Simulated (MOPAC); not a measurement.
## Frequency calculation of GaH$_{3}$S$_{2}$O (part 1 of 2)

GaH$_{3}$S$_{2}$O, computed with PM7, closed shell, dispersion built in (MOPAC 23.2.5).

The geometry was optimised with PM7.

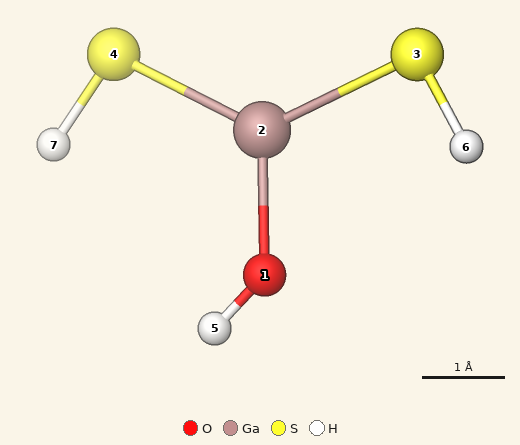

*The structure (ball-and-stick view, seen at a tilt; atoms are numbered from 1 in the order of the input). Sticks mark near contacts.*

Bond lengths as drawn: Ga–O 1.79 Å, Ga–S 2.26 to 2.27 Å, H–O 0.92 Å and H–S 1.34 to 1.35 Å.

**Summary**

| quantity | value |
| --- | --- |
| outcome | converged |
| heat of formation | −78.55 kcal/mol |
| basis functions | 29 |
| zero-point energy | 0.028324 hartree |
| wavenumbers, lowest and highest | 84 and 2750 cm⁻¹ |
| hardware | 1 thread of Arm Neoverse N1, 54 GiB of memory available, shared host |
| peak memory | 0.074 GiB |

**Notes**

MOPAC's energies along a path are heats of formation.

**Input file (run.mop)**
```
THERMO FORCE SINGLET PM7 AUX(PRECISION=6) T=10M THREADS=1


O -1.269371 1 0.612382 1 0.182771 1
Ga 0.340524 1 -0.154257 1 0.084021 1
S 1.176266 1 -0.478015 1 2.155899 1
S 1.185460 1 -0.625215 1 -1.964371 1
H -1.863042 1 0.871201 1 -0.472067 1
H 0.151612 1 0.031966 1 2.864338 1
H 0.184113 1 -0.181034 1 -2.740725 1
```

Launched with:
```bash
mopac run.mop
```

**Log**
```
MOPAC v23.2.5
PM7 CALCULATION RESULTS

 *  PM7        - The PM7 Hamiltonian to be used
 *  SINGLET    - SPIN STATE DEFINED AS A SINGLET
 *  FORCE      - FORCE CALCULATION SPECIFIED
 *  THREADS=1  - MULTI-THREADING NOT USED
 *  AUX        - OUTPUT AUXILIARY INFORMATION
 *  THERMO     - THERMODYNAMIC QUANTITIES TO BE CALCULATED
THERMO FORCE SINGLET PM7 AUX(PRECISION=6) T=10M THREADS=1

   ATOM   CHEMICAL          X               Y               Z
  NUMBER   SYMBOL      (ANGSTROMS)     (ANGSTROMS)     (ANGSTROMS)

     1       O         -1.26937100  *   0.61238200  *   0.18277100  *
     2      Ga          0.34052400  *  -0.15425700  *   0.08402100  *
     3       S          1.17626600  *  -0.47801500  *   2.15589900  *
     4       S          1.18546000  *  -0.62521500  *  -1.96437100  *
     5       H         -1.86304200  *   0.87120100  *  -0.47206700  *
     6       H          0.15161200  *   0.03196600  *   2.86433800  *
     7       H          0.18411300  *  -0.18103400  *  -2.74072500  *

          CARTESIAN COORDINATES

    NO.       ATOM           X           Y           Z

     1         O         -1.2694      0.6124      0.1828
     2        Ga          0.3405     -0.1543      0.0840
     3         S          1.1763     -0.4780      2.1559
     4         S          1.1855     -0.6252     -1.9644
     5         H         -1.8630      0.8712     -0.4721
     6         H          0.1516      0.0320      2.8643
     7         H          0.1841     -0.1810     -2.7407

           Empirical Formula: H3 O Ga S2  =     7 atoms

      MOLECULAR POINT GROUP   :   Cs

 SINGLET STATE CALCULATION

      RHF CALCULATION, NO. OF DOUBLY OCCUPIED LEVELS = 12

          HEAT OF FORMATION =     -78.547400 KCALS/MOLE

          CARTESIAN COORDINATE DERIVATIVES

   NUMBER  ATOM         X            Y            Z

     1       O     -0.002699    -0.008596    -0.011184
     2      Ga     -0.005429    -0.003059     0.019408
     3       S      0.014169     0.012108    -0.005401
     4       S     -0.017618    -0.008418    -0.009957
     5       H      0.019204     0.008890     0.001905
     6       H     -0.013692    -0.005934     0.001382
     7       H      0.006063     0.005010     0.003846

 DIPOLE           X         Y         Z       TOTAL
 POINT-CHG.    -0.423    -0.950     0.004     1.040
 HYBRID        -1.393    -0.370     0.001     1.442
 SUM           -1.816    -1.320     0.004     2.245

          GRADIENT NORM =   0.04724

          MOLECULAR WEIGHT =  152.88

          ROTATIONAL CONSTANTS IN CM(-1)

          A =    0.15759813   B =    0.05834794   C =    0.04258252

           PRINCIPAL MOMENTS OF INERTIA IN UNITS OF 10**(-40)*GRAM-CM**2

          A =      177.6211   B =      479.7556   C =      657.3766

          ORIENTATION OF MOLECULE IN FORCE CALCULATION

    NO.       ATOM         X         Y         Z

     1          O      -1.9697   -0.0215    0.0002
     2         Ga      -0.1838   -0.0215    0.0002
     3          S       0.5940    2.0977    0.0002
     4          S       0.8933   -2.0144   -0.0009
     5          H      -2.5797   -0.7115   -0.0000
     6          H      -0.5878    2.7421    0.0007
     7          H      -0.1571   -2.8506    0.0022

    FIRST DERIVATIVES WILL BE USED IN THE CALCULATION OF SECOND DERIVATIVES

          ESTIMATED TIME TO COMPLETE CALCULATION =        0.33 SECONDS

    FOR POINT-GROUP Cs   THERE ARE   2 UNIQUE SYMMETRY FUNCTIONS.

 STEP:   1 TIME =     0.01 SECS, INTEGRAL =      0.01 TIME LEFT:    599.99
 STEP:   2 TIME =     0.02 SECS, INTEGRAL =      0.02 TIME LEFT:    599.98
 STEP:   3 TIME =     0.01 SECS, INTEGRAL =      0.03 TIME LEFT:    599.97
 STEP:   4 TIME =     0.02 SECS, INTEGRAL =      0.05 TIME LEFT:    599.95
 STEP:   5 TIME =     0.01 SECS, INTEGRAL =      0.05 TIME LEFT:    599.95
 STEP:   6 TIME =     0.01 SECS, INTEGRAL =      0.06 TIME LEFT:    599.94
 STEP:   7 TIME =     0.02 SECS, INTEGRAL =      0.08 TIME LEFT:    599.92
 STEP:   8 TIME =     0.01 SECS, INTEGRAL =      0.09 TIME LEFT:    599.91
 STEP:   9 TIME =     0.02 SECS, INTEGRAL =      0.10 TIME LEFT:    599.90
 STEP:  10 TIME =     0.02 SECS, INTEGRAL =      0.12 TIME LEFT:    599.88
 STEP:  11 TIME =     0.01 SECS, INTEGRAL =      0.12 TIME LEFT:    599.88
 STEP:  12 TIME =     0.02 SECS, INTEGRAL =      0.14 TIME LEFT:    599.86
 STEP:  13 TIME =     0.01 SECS, INTEGRAL =      0.15 TIME LEFT:    599.85
 STEP:  14 TIME =     0.02 SECS, INTEGRAL =      0.16 TIME LEFT:    599.84
 STEP:  15 TIME =     0.01 SECS, INTEGRAL =      0.17 TIME LEFT:    599.83
 STEP:  16 TIME =     0.01 SECS, INTEGRAL =      0.18 TIME LEFT:    599.82
 STEP:  17 TIME =     0.02 SECS, INTEGRAL =      0.20 TIME LEFT:    599.80
 STEP:  18 TIME =     0.02 SECS, INTEGRAL =      0.21 TIME LEFT:    599.79
 STEP:  19 TIME =     0.01 SECS, INTEGRAL =      0.22 TIME LEFT:    599.78
 STEP:  20 TIME =     0.02 SECS, INTEGRAL =      0.23 TIME LEFT:    599.77
 STEP:  21 TIME =     0.01 SECS, INTEGRAL =      0.24 TIME LEFT:    599.76

(To convert to Hartree/Bohr^2, multiply by (10^(-21) x N x a0^2)/(4.184 x 627.51) =  0.0642)

           FORCE MATRIX IN MILLIDYNES/ANGSTROM

                  O  1      Ga  2       S  3       S  4       H  5       H  6
 ------------------------------------------------------------------------------
     O    1   6.831987
    Ga    2   3.733170   7.696988
     S    3   0.134289   3.035099   5.086133
     S    4   0.117865   2.935650   0.065912   5.080808
     H    5   3.911851   0.543180   0.022918   0.037888   4.262279
     H    6   0.036848   0.251518   3.575227   0.018821   0.003463   3.620038
     H    7   0.033944   0.240560   0.018117   3.641143   0.014052   0.007154

                  H  7
 ------------------
     H    7   3.676340

          HEAT OF FORMATION =     -78.547400 KCALS/MOLE

          ZERO POINT ENERGY      17.774 KCAL/MOL

           NORMAL COORDINATE ANALYSIS (Total motion = 1 Angstrom)

   Root No.       1         2         3         4         5         6         7         8

                 1 A'      1 A"      2 A"      2 A'      3 A"      4 A"      3 A'      4 A'

                  84.4     115.7     135.0     136.9     209.9     260.8     422.5     511.3

           1    0.0908   -0.0000   -0.0000   -0.0054   -0.0000   -0.0000    0.0848    0.0931
           2    0.0272    0.0000   -0.0000    0.2361    0.0000    0.0000   -0.0131   -0.0522
           3   -0.0000   -0.0994   -0.0352    0.0001   -0.0139   -0.0593   -0.0000   -0.0000
           4    0.0917    0.0000    0.0000   -0.0047    0.0000    0.0000    0.0418   -0.0196
           5    0.0024   -0.0000   -0.0000   -0.0434   -0.0000   -0.0000   -0.0017   -0.0334
           6   -0.0000    0.0785    0.0271   -0.0000    0.0095    0.0032   -0.0000   -0.0000
           7   -0.1306   -0.0000   -0.0000   -0.0519   -0.0000    0.0000   -0.0485    0.0196
           8    0.0844    0.0000    0.0000   -0.0268    0.0000   -0.0000   -0.1467    0.0557
           9    0.0001   -0.0545   -0.0110   -0.0000   -0.0296   -0.0001   -0.0000   -0.0000
          10   -0.1031   -0.0000   -0.0000    0.0676    0.0000   -0.0000   -0.0776   -0.0112
          11   -0.1034    0.0000    0.0000   -0.0030   -0.0000    0.0000    0.1531    0.0241
          12    0.0000   -0.0444   -0.0386   -0.0000    0.0026   -0.0065    0.0001    0.0000
          13    0.0598    0.0000   -0.0001   -0.1215   -0.0001    0.0001   -0.0372   -0.4175
          14    0.0590   -0.0000    0.0000    0.3370    0.0000   -0.0001    0.1189    0.4904
          15   -0.0000    0.0086   -0.2287    0.0001   -0.2189    0.5802    0.0000    0.0002
          16   -0.2158   -0.0001   -0.0000   -0.0799    0.0002    0.0000   -0.0750    0.0411
          17   -0.0685    0.0000    0.0000   -0.0752   -0.0001   -0.0000   -0.1862    0.0865
          18    0.0000   -0.2068   -0.0850   -0.0000    0.6824    0.1756   -0.0000    0.0000
          19   -0.2008   -0.0001    0.0001    0.1121   -0.0000    0.0000   -0.1123   -0.0143
          20    0.0181    0.0001   -0.0001   -0.0580    0.0000   -0.0000    0.1903    0.0254
          21    0.0001   -0.5078    0.5744    0.0000   -0.0432    0.1750    0.0001    0.0000

   Root No.       9        10        11        12        13        14        15

                 5 A'      6 A'      7 A'      8 A'      9 A'     10 A'     11 A'

                 544.9     722.3     736.6     779.1    2501.8    2521.8    2750.1

           1    0.0810   -0.0341    0.0501    0.1199   -0.0002    0.0004   -0.0416
           2   -0.0403   -0.0009    0.0130    0.0239    0.0003    0.0004   -0.0368
           3   -0.0000    0.0000   -0.0000    0.0000    0.0000   -0.0000    0.0000
           4   -0.0225    0.0061   -0.0057   -0.0370    0.0001    0.0001   -0.0003
           5    0.0918   -0.0027   -0.0027   -0.0042    0.0003   -0.0002   -0.0007
           6    0.0000   -0.0000    0.0000    0.0000    0.0000   -0.0000    0.0000
           7   -0.0327   -0.0093   -0.0207    0.0080   -0.0260   -0.0005   -0.0001
           8   -0.0942   -0.0071   -0.0115    0.0087    0.0140    0.0003    0.0001
           9   -0.0000    0.0000   -0.0000   -0.0000    0.0000    0.0000   -0.0000
          10    0.0500    0.0224   -0.0082    0.0111    0.0004   -0.0230   -0.0001
          11   -0.0937   -0.0094    0.0028   -0.0068    0.0003   -0.0181   -0.0004
          12   -0.0000   -0.0000    0.0000   -0.0000    0.0000    0.0000   -0.0000
          13   -0.3050   -0.0647    0.1368    0.3064   -0.0018   -0.0099    0.6762
          14    0.3770    0.0324   -0.0817   -0.1815   -0.0024   -0.0078    0.6350
          15    0.0002    0.0000   -0.0001   -0.0001    0.0000   -0.0001   -0.0000
          16   -0.0088    0.1276    0.2663   -0.0946    0.8241    0.0158    0.0026
          17   -0.0449    0.2338    0.4935   -0.1740   -0.4686   -0.0085   -0.0016
          18    0.0000    0.0000    0.0000   -0.0000   -0.0003    0.0000   -0.0000
          19    0.0352   -0.3599    0.1159   -0.1605   -0.0139    0.7283    0.0097
          20   -0.0701    0.4606   -0.1497    0.2064   -0.0118    0.5922    0.0079
          21   -0.0000    0.0002   -0.0001    0.0001    0.0000   -0.0001    0.0000

           MASS-WEIGHTED COORDINATE ANALYSIS (NORMAL COORDINATES)

   Root No.       1         2         3         4         5         6         7         8

                 1 A'      1 A"      2 A"      2 A'      3 A"      4 A"      3 A'      4 A'

                  84.4     115.7     135.0     136.9     209.9     260.8     422.5     511.3

           1    0.2402   -0.0001   -0.0000   -0.0179   -0.0000   -0.0001    0.2367    0.4040
           2    0.0718    0.0001   -0.0000    0.7872    0.0000    0.0001   -0.0367   -0.2267
           3   -0.0001   -0.3883   -0.1959    0.0002   -0.0745   -0.3500   -0.0001   -0.0001
           4    0.5063    0.0002    0.0001   -0.0328    0.0000    0.0000    0.2433   -0.1772
           5    0.0132   -0.0001   -0.0000   -0.3023   -0.0000   -0.0000   -0.0098   -0.3028
           6   -0.0001    0.6398    0.3153   -0.0000    0.1063    0.0392   -0.0001   -0.0000
           7   -0.4887   -0.0001   -0.0000   -0.2449   -0.0001    0.0000   -0.1917    0.1204
           8    0.3158    0.0001    0.0000   -0.1266    0.0000   -0.0000   -0.5795    0.3420
           9    0.0002   -0.3012   -0.0869   -0.0000   -0.2243   -0.0005   -0.0001   -0.0000
          10   -0.3857   -0.0001   -0.0001    0.3191    0.0000   -0.0000   -0.3065   -0.0690
          11   -0.3870    0.0000    0.0001   -0.0139   -0.0000    0.0000    0.6046    0.1483
          12    0.0000   -0.2453   -0.3043   -0.0000    0.0199   -0.0545    0.0002    0.0001
          13    0.0397    0.0000   -0.0001   -0.1017   -0.0001    0.0002   -0.0261   -0.4548
          14    0.0392   -0.0000    0.0001    0.2821    0.0001   -0.0002    0.0833    0.5342
          15   -0.0000    0.0084   -0.3199    0.0001   -0.2944    0.8592    0.0000    0.0002
          16   -0.1432   -0.0001   -0.0000   -0.0669    0.0002    0.0001   -0.0525    0.0447
          17   -0.0455    0.0000    0.0000   -0.0629   -0.0002   -0.0001   -0.1304    0.0942
          18    0.0000   -0.2027   -0.1189   -0.0000    0.9178    0.2601   -0.0000    0.0000
          19   -0.1332   -0.0001    0.0002    0.0938   -0.0000    0.0001   -0.0786   -0.0156
          20    0.0120    0.0001   -0.0002   -0.0486    0.0000   -0.0001    0.1333    0.0277
          21    0.0000   -0.4978    0.8035    0.0000   -0.0581    0.2592    0.0000    0.0000

   Root No.       9        10        11        12        13        14        15

                 5 A'      6 A'      7 A'      8 A'      9 A'     10 A'     11 A'

                 544.9     722.3     736.6     779.1    2501.8    2521.8    2750.1

           1    0.2500   -0.1999    0.3006    0.6285   -0.0008    0.0015   -0.1738
           2   -0.1245   -0.0054    0.0781    0.1251    0.0014    0.0015   -0.1538
           3   -0.0001    0.0001   -0.0001    0.0000    0.0000   -0.0002    0.0000
           4   -0.1449    0.0742   -0.0716   -0.4051    0.0009    0.0012   -0.0027
           5    0.5917   -0.0331   -0.0344   -0.0459    0.0028   -0.0020   -0.0060
           6    0.0002   -0.0000    0.0000    0.0001    0.0000   -0.0000    0.0000
           7   -0.1428   -0.0768   -0.1760    0.0592   -0.1521   -0.0031   -0.0007
           8   -0.4114   -0.0592   -0.0980    0.0649    0.0818    0.0016    0.0005
           9   -0.0000    0.0000   -0.0000   -0.0001    0.0001    0.0002   -0.0000
          10    0.2182    0.1860   -0.0693    0.0823    0.0024   -0.1363   -0.0006
          11   -0.4094   -0.0776    0.0236   -0.0508    0.0020   -0.1069   -0.0022
          12   -0.0002   -0.0002    0.0001   -0.0001    0.0000    0.0000   -0.0000
          13   -0.2363   -0.0952    0.2059    0.4033   -0.0019   -0.0104    0.7090
          14    0.2920    0.0476   -0.1230   -0.2388   -0.0024   -0.0082    0.6658
          15    0.0001    0.0001   -0.0001   -0.0001    0.0000   -0.0001   -0.0000
          16   -0.0068    0.1876    0.4008   -0.1245    0.8561    0.0166    0.0027
          17   -0.0348    0.3437    0.7429   -0.2289   -0.4868   -0.0090   -0.0017
          18    0.0000    0.0000    0.0000   -0.0000   -0.0003    0.0000   -0.0000
          19    0.0273   -0.5292    0.1745   -0.2112   -0.0145    0.7639    0.0102
          20   -0.0543    0.6773   -0.2254    0.2717   -0.0123    0.6212    0.0083
          21   -0.0000    0.0003   -0.0001    0.0001    0.0000   -0.0001    0.0000

          DESCRIPTION OF VIBRATIONS

 VIBRATION          1    1A'         ATOM PAIR     ENERGY CONTRIBUTION    RADIAL
 FREQUENCY            84.35         Ga2 -- S 3         +38.9% (377.0%)      0.3%
 TRANSITION DIPOLE   0.3555         Ga2 -- S 4         +35.6% (360.5%)      0.5%
 TRAVEL (Ang.)       0.2674         O 1 -- Ga2         +11.9% (208.6%)     95.4%
 REDUCED MASS       11.1838         O 1 -- H 5          +9.7% (187.8%)     59.9%
 EFFECTIVE MASS    558.7442
 FORCE CONSTANT      0.0469

 VIBRATION          2    1A"         ATOM PAIR     ENERGY CONTRIBUTION    RADIAL
 FREQUENCY           115.69         O 1 -- Ga2         +31.6% ( 76.2%)      0.0%
 TRANSITION DIPOLE   0.2105         Ga2 -- S 3         +20.9% ( 62.0%)      0.0%
 TRAVEL (Ang.)       0.2160         Ga2 -- S 4         +18.8% ( 58.7%)      0.0%
 REDUCED MASS       12.4897         S 4 -- H 7         +16.9% ( 55.7%)      0.0%
 EFFECTIVE MASS     37.8333
 FORCE CONSTANT      0.0985

 VIBRATION          3    2A"         ATOM PAIR     ENERGY CONTRIBUTION    RADIAL
 FREQUENCY           134.95         S 4 -- H 7         +62.3% ( 90.8%)      0.0%
 TRANSITION DIPOLE   0.2972         O 1 -- H 5         +16.0% ( 46.0%)      0.0%
 TRAVEL (Ang.)       0.5932         O 1 -- Ga2          +8.0% ( 32.5%)      0.0%
 REDUCED MASS        1.4200         Ga2 -- S 4          +7.4% ( 31.3%)      0.0%
 EFFECTIVE MASS      9.6819
 FORCE CONSTANT      0.0152

 VIBRATION          4    2A'         ATOM PAIR     ENERGY CONTRIBUTION    RADIAL
 FREQUENCY           136.86         O 1 -- Ga2         +71.6% (280.1%)      0.0%
 TRANSITION DIPOLE   0.9394         Ga2 -- S 4         +11.0% (109.7%)      3.6%
 TRAVEL (Ang.)       0.2602         Ga2 -- S 3          +6.2% ( 82.5%)     11.1%
 REDUCED MASS        7.2747         O 1 -- H 5          +4.9% ( 73.4%)     71.8%
 EFFECTIVE MASS    113.1747
 FORCE CONSTANT      0.0803
```

Time and hardware: the MOPAC run behind this (7 atoms in its input) took 0.28 s of wall time on one thread of Arm Neoverse N1. The machine was shared, so the time is rough.
